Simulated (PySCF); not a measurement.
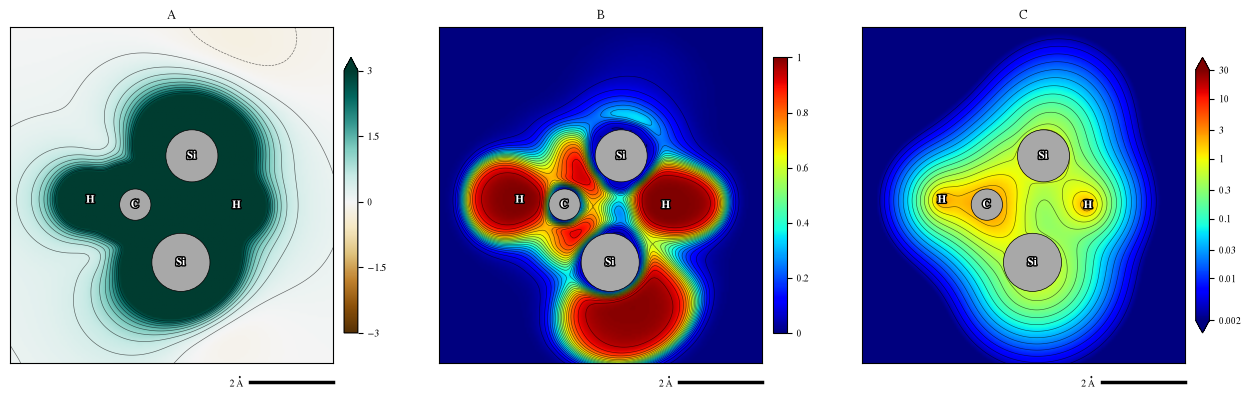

CH₃ClSi₂: 3 fields on the plane of atoms C1, Si3 and H7, with unlabelled colour scales. Grey discs cover the atomic cores.

Geometry: BLYP-D3(BJ)/def2-SVP.

These are results of Gaussian-basis quantum chemistry of an isolated molecule with PySCF, energy and nuclear gradient, functional PBE0 in PySCF, not measurements.

> Match the panels to the quantities (electron density, electron localisation function and electrostatic potential).

Panel A: electrostatic potential (strongly positive close to the atoms and fading to about zero outside). Panel B: electron localisation function. Panel C: electron density. From the grid: C–Si (1.77 Å): ρ is about 1 e/Å³ halfway; the ELF peaks at about 0.90 between the atoms (localised, covalent bonding). C–H (1.10 Å): ρ at the midpoint is about 1.9 e/Å³; the ELF climbs to about 1 towards the hydrogen, as it does in any bond to H: a covalent bond by its length.

Cost: the PySCF run behind this (7 atoms in its input) took 22 s of wall time on 2 threads of Arm Neoverse V2. The host was shared with other jobs, which can slow a run.
